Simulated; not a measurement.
## Electronic structure of C2H5AlO (SMILES OC=[CH][AlH2]) in real space

Input

```
crystal:
  periodic: [false, false, false]
  atoms:
    - {symbol: O, position_ang: [-0.118207, 1.665030, -0.840646]}
    - {symbol: C, position_ang: [0.517935, 1.185419, 0.237716]}
    - {symbol: C, position_ang: [0.492766, -0.076507, 0.700984]}
    - {symbol: Al, position_ang: [-0.499375, -1.487313, -0.127649]}
    - {symbol: H, position_ang: [-0.621216, 0.951695, -1.261743]}
    - {symbol: H, position_ang: [1.083706, 1.984972, 0.712333]}
    - {symbol: H, position_ang: [1.090077, -0.229629, 1.595990]}
    - {symbol: H, position_ang: [-1.316565, -1.062935, -1.437404]}
    - {symbol: H, position_ang: [-0.540521, -2.976832, 0.403319]}
basis:
  gaussian: {orbitals: def2-TZVPP}
hamiltonian: {xc: pbe0, dispersion: d4}
output: {orbitals: {seedname: orbitals}}
```

Launched as:

```sh
dft run in.yaml --threads 2 --pin off --events-out ev --progress --plain --max-ram 4352MiB
```

Geometry: PBE0-D4/def2-TZVP.

All numbers below come from RKS PBE0-D4/def2-TZVPP.

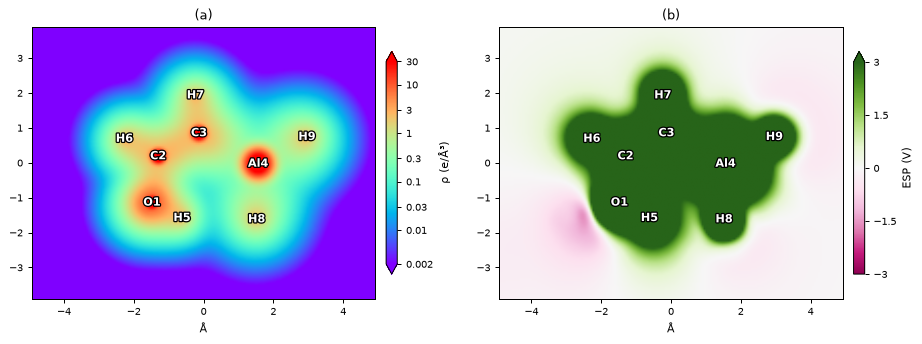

Figure 1. (a) total electron density; (b) molecular electrostatic potential on the molecular plane.

Question: What does the map show?

Answer:
- The section cuts through O, C, Al and H sites.
- C–O (1.34 Å): ρ is about 2.5 e/Å³ halfway.
- C–C (1.34 Å): ρ at the midpoint is about 2.3 e/Å³.
- C–Al (1.91 Å): ρ at the midpoint is about 0.75 e/Å³.
- O–H (0.97 Å): ρ at the midpoint is about 3.8 e/Å³.
- C–H (1.09 Å): the density is about 2 e/Å³ at the midpoint.
- In this plane, outside the dense part of the molecule, the potential is most negative (−1.5 V) near O1.

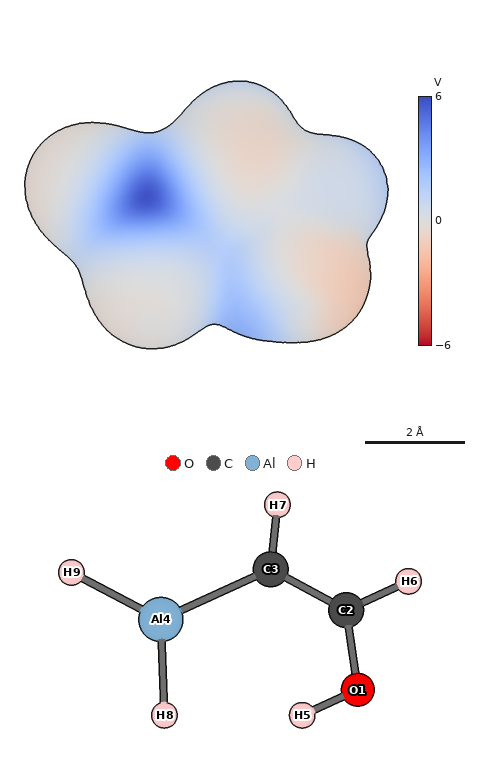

Figure 2. The electrostatic potential painted on the density surface at 0.004 e/bohr³, seen at a tilt; red is negative and blue positive. The bare structure is drawn below in the same view.

Question: Describe the electrostatic potential map.

Answer: The most negative region (about −1.2 V, or −28 kcal/mol for a unit charge) lies over O1, the most positive (about +5.5 V, or +127 kcal/mol for a unit charge) over Al4. O1 is a likely acceptor of a hydrogen bond.

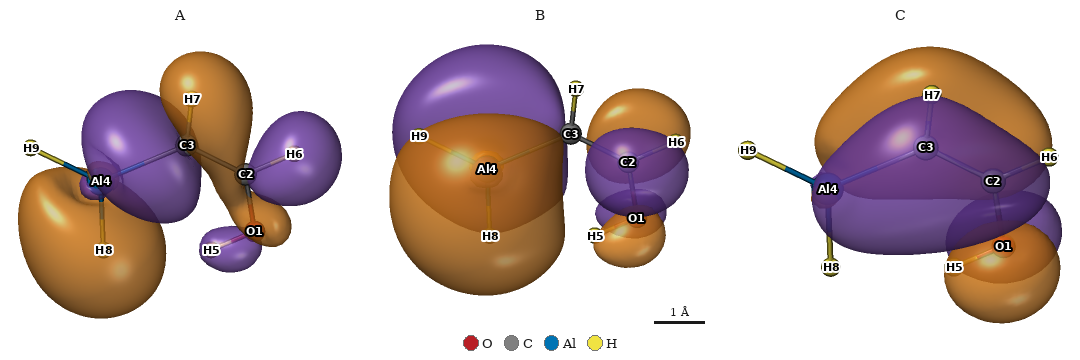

Figure 3. Three frontier orbitals at ±0.06 Å⁻³ᐟ² (orange and purple are the two phases), in no order.

Question: Order the three orbitals by energy and name them.

Answer: A is the HOMO−1 (−8.37 eV). It lies mainly on C3 (about 30 %), Al4 (about 25 %), H8 (about 25 %) and C2 (about 5 %); it is symmetric in the molecular plane (an in-plane orbital: σ, lone-pair or in-plane π type). C is the HOMO (−7.08 eV). Its weight (Hirshfeld) is mainly on C3 (about 40 %), C2 (about 20 %) and O1 (about 20 %); it changes sign across the molecular plane (π type); π-bonding across C2–C3; π-antibonding (a node) across O1–C2. B is the LUMO (−1.67 eV). Its weight (Hirshfeld) is mainly on Al4 (about 65 %), C2 (about 15 %) and C3 (about 5 %); it changes sign across the molecular plane (π type); π-antibonding (a node) across C2–C3.

Question: What is the HOMO–LUMO gap?

Answer: 5.41 eV between the orbital energies.

Cost: the PBE0-D4/def2-TZVPP single point behind this (9 atoms in its input) needed 3 s on 2 threads of Arm Neoverse V1. The host was shared, so the time is rough. The program was a development build.
